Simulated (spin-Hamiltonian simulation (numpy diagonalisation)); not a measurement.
# Cu²⁺: what one parameter does to the EPR spectrum

Both are simulated powder spectra of Cu²⁺ in an elongated octahedron at 9.4 GHz, from spin Hamiltonians that differ in one respect. g along y went from 2.0641 to 2.0341.

For spectrum 1: spin S = 1/2; g = 2.0612, 2.0641 and 2.4050 along x, y and z; A⊥(⁶³Cu) = −13.6 MHz and A∥(⁶³Cu) = −485 MHz.

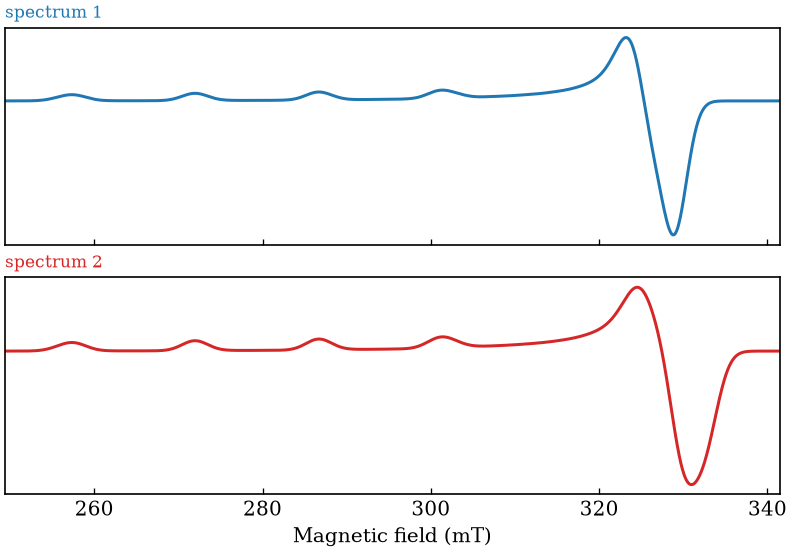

For crystallites with that axis along the field, this moves the resonance from 325.4 to 330.2 mT (hyperfine splitting left out). Signals of the other axes stay where they were.
